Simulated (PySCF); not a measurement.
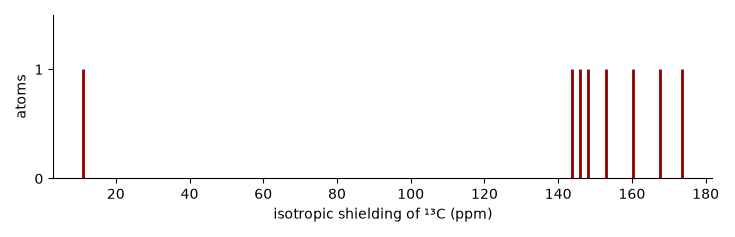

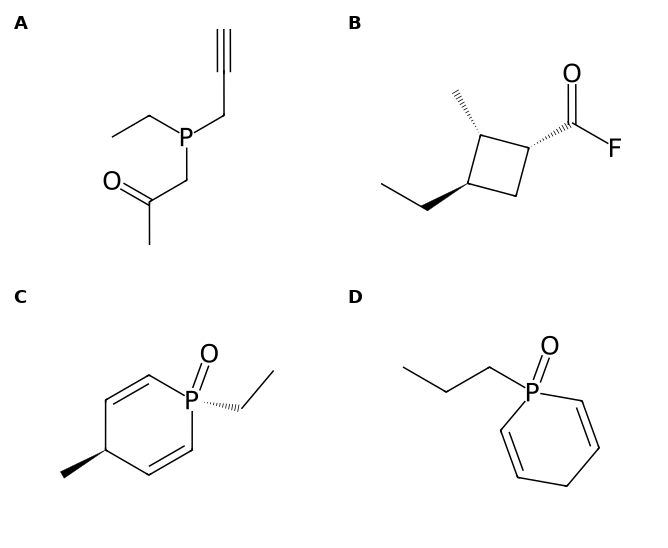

The sticks are computed shieldings of one of the molecules, for one fixed geometry (GFN2-xTB) with near-equal lines merged to their mean. Low shielding means a high chemical shift. Method: GIAO PBE0/pcSseg-1 NMR shielding, non-relativistic, gas phase (PySCF 2.14.0).

**Which molecule gives this pattern?**

B, `CC[C@@H]1C[C@@H](C(=O)F)[C@H]1C`. Its 8 C atoms give lines at 11.1, 143.6, 146.0, 148.1, 153.0, 160.4, 167.7, 173.7 ppm.

The geometry is semi-empirical. Around P such bond lengths and angles can be off by a tenth of an ångström or more and by several degrees, and values that hang on the shape move with them.

Time and hardware: 4 timed runs behind this (PBE0/pcSseg-1 NMR shielding; inputs of 23 atoms) needed 2.6 to 3.2 min of wall time each, on one thread (processor not recorded).
